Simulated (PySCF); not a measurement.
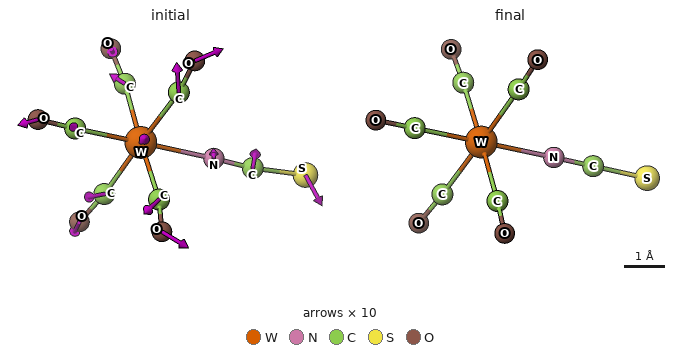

The structure of WC6NSO5 (charge −1) before (left) and after (right) a relaxation, at one scale. The purple arrows give the displacements, magnified 10 times.

Style: ball-and-stick. Shown at a tilt.

The start comes from GFN2-xTB. Its atoms were then displaced at random by about 0.03 Å.

Computed with PySCF 2.14.0, density-fitted response routines, PBE0-D3(BJ)/def2-SVP geometry optimisation, gas phase. 

Question: Summarise the run.

Answer: After 8 geometry steps the energy has fallen by 70.6 kJ/mol. A C atom moves most after the best rigid fit: 0.12 Å. Largest moves by element: C 0.12 Å, W 0.11 Å, S 0.09 Å, O 0.09 Å, N 0.03 Å. Some distances before and after: C–W 1.898 → 2.061 Å, C–W 1.967 → 2.061 Å, N–W 2.133 → 2.174 Å, C–O 1.133 → 1.162 Å. Among the angles between lasting bonds that change: N–C–S 172.1° → 180.0°, W–C–O 170.6° → 177.2°, C–W–C 96.4° → 89.9°.

Limits of the set-up: the basis has no diffuse functions, which an anion needs.

Run time: the PBE0-D3(BJ)/def2-SVP geometry optimisation behind this (14 atoms in its input) took 5 min (wall time) on one thread of Arm Neoverse V2, with a peak memory of 1.4 GiB. The host was shared with other jobs, which can slow a run.
